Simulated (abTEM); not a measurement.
# MnNi₃ seen along [001] in a scanning transmission electron microscope

MnNi₃ (space group Pm3̄m, No. 221), a = 3.574 Å. Multislice simulation (abTEM) with 200 keV electrons focused to a probe of 25 mrad half-angle, through 21 Å of crystal along [001], with the atoms at rest. The potential is that of free atoms plus the change by bonding from a density by PBE in GPAW (a 450 eV cutoff and 7 × 7 × 7 k-points). The annular bright-field detector collects from 12 to 25 mrad. Symbols in the lower left quarter mark the atom columns.

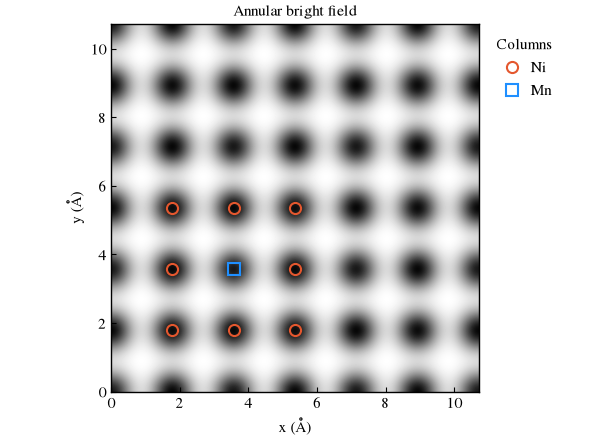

In the annular bright field atoms are dark: the Ni column lies about 18 % under the open gap and Mn about 16 %.

The structure is taken as given: this run doesn't tell whether it is the form that the compound takes at room conditions.

The run (abTEM, STEM image, MnNi3) took 13 s on 1 thread of Arm Neoverse N1, shared host.
